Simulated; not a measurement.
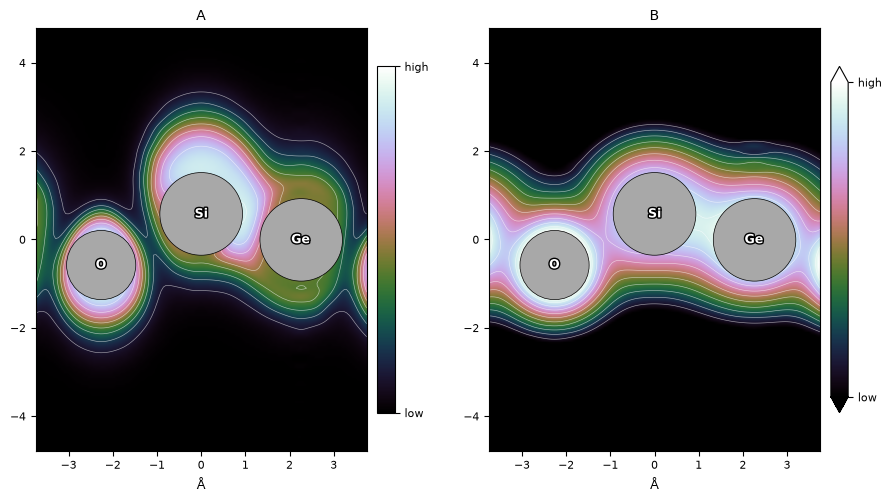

SiGeO (slab): 2 fields on the (110) plane of the calculation cell, a cut from vacuum to vacuum, with unlabelled colour scales. Grey discs cover the atomic cores.

PAW files of the earlier set (soft_1); the program warned that a starting moment wasn't kept; spin-polarised, but the moments vanished.

Level of theory: DFT PBE+D3(BJ), scalar-relativistic, plane waves, PAW.

### The panels show electron localisation function and valence pseudo-density in some order. Assign them.

Panel A: electron localisation function. Panel B: valence pseudo-density. From the grid: Si–Ge (2.34 Å): the density is about 0.56 e/Å³ at the midpoint; the ELF peaks at about 0.90 between the atoms.

Time and hardware: the PBE+D3(BJ) relaxation behind this (3 atoms in its input) needed 21 s on one thread of Intel Xeon 6975P-C (Granite Rapids), with a peak memory of 0.49 GiB. The host was shared, and the program was a development build.
